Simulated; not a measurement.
**C$_{2}$H$_{9}$NOSi$_{2}$ (SMILES C=C[SiH2]N[SiH2]O): density, localisation and related maps**

Input file:

```
crystal:
  periodic: [false, false, false]
  atoms:
    - {symbol: C, position_ang: [1.383623, -0.519626, -1.591952]}
    - {symbol: C, position_ang: [0.168406, -1.055286, -1.677302]}
    - {symbol: Si, position_ang: [-1.289913, -0.425781, -0.704744]}
    - {symbol: N, position_ang: [-0.864681, 0.896185, 0.322629]}
    - {symbol: Si, position_ang: [-0.213217, 0.820459, 1.911908]}
    - {symbol: O, position_ang: [1.433134, 0.791692, 1.991238]}
    - {symbol: H, position_ang: [1.583864, 0.329509, -0.943070]}
    - {symbol: H, position_ang: [2.226196, -0.894863, -2.166421]}
    - {symbol: H, position_ang: [0.026059, -1.900442, -2.351060]}
    - {symbol: H, position_ang: [-1.811570, -1.523683, 0.151700]}
    - {symbol: H, position_ang: [-2.357017, 0.001872, -1.650272]}
    - {symbol: H, position_ang: [-0.830175, 1.802415, -0.124405]}
    - {symbol: H, position_ang: [-0.579676, 2.047941, 2.651751]}
    - {symbol: H, position_ang: [-0.770457, -0.415668, 2.517858]}
    - {symbol: H, position_ang: [1.873422, -0.005322, 1.691641]}
basis:
  gaussian: {orbitals: def2-TZVPP}
hamiltonian: {xc: pbe0, dispersion: d4}
output: {orbitals: {seedname: orbitals}}
```

Run with:

```sh
dft run in.yaml --threads 2 --pin off --events-out ev --progress --plain --max-ram 32768MiB --backend cuda --devices 0, --max-vram 18GiB
```

Geometry: PBE0-D4/def2-TZVP.

Theory: RKS PBE0-D4/def2-TZVPP.

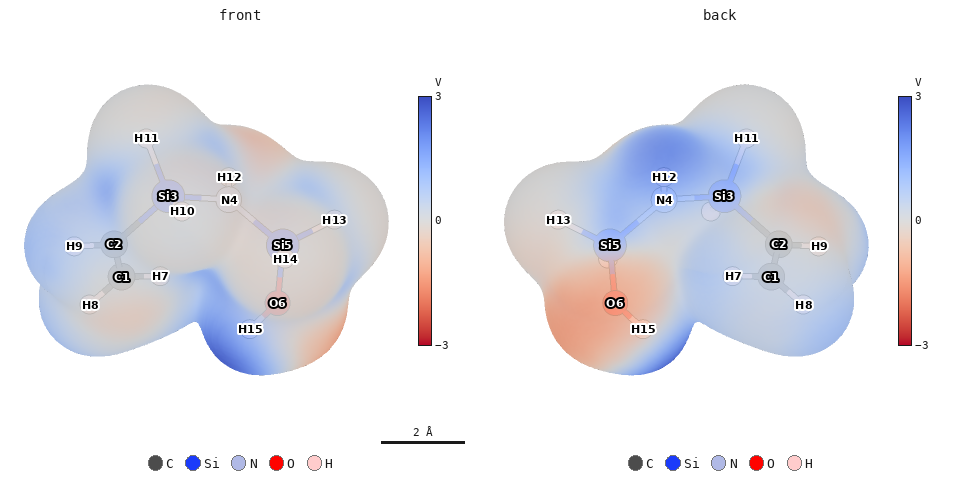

Figure 1. The electrostatic potential painted on the density surface at 0.002 e/bohr³, seen from the front and from behind; the colour scale runs from red (negative) to blue (positive).

**Describe the electrostatic potential map.**

The most negative region (about −1.4 V) lies over O6, the most positive (about +2.5 V) over H15. O6 is a likely acceptor of a hydrogen bond.

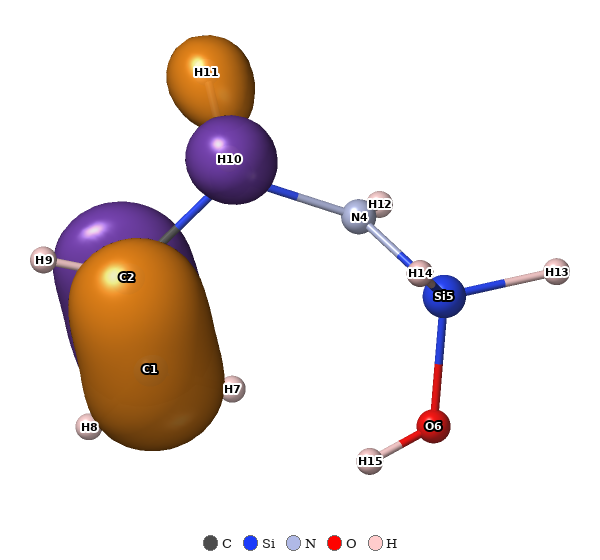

Figure 2. The HOMO−1 at ±0.15 Å⁻³ᐟ² (orange and purple are the two phases), seen at a tilt.

**Describe this orbital and give its energy.**

By Hirshfeld shares it lies mainly on C1 (about 40 %), C2 (about 35 %) and Si3 (about 10 %); π-bonding across C1–C2. Its energy is −8.02 eV.

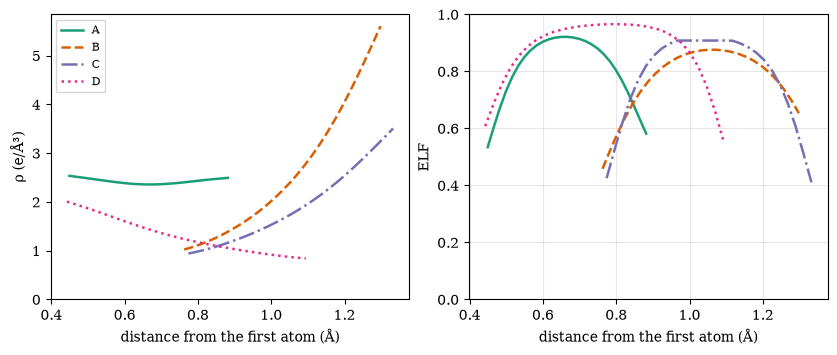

Figure 3. Total electron density and ELF along straight lines between neighbouring atoms. The curves leave out the atomic cores.

**Which curve belongs to which contact (C–C, C–Si, Si–N and Si–O)? The first atom named is at distance zero.**

Curve A: C–C (1.33 Å): the density is about 2.4 e/Å³ at the midpoint; the ELF peaks at about 0.90 between the atoms; a short, multiple covalent bond. Curve B: Si–O (1.65 Å): the density is about 1.2 e/Å³ at the midpoint; the ELF peaks at about 0.90 between the atoms (a shared but strongly polarised pair). Curve C: Si–N (1.72 Å): ρ at the midpoint is about 1.1 e/Å³; the ELF peaks at about 0.90 between the atoms: a shared but strongly polarised pair. Curve D: C–Si (1.86 Å): ρ at the midpoint is about 0.99 e/Å³; the ELF peaks at about 0.95 between the atoms, as expected for localised, covalent bonding.

A run of the PBE0-D4/def2-TZVPP single point behind this (15 atoms in its input) needed 4.6 s of wall time on one NVIDIA H100 GPU, with 2 threads of AMD EPYC 7R13. The host and GPU were shared with other jobs. The program was a development build.
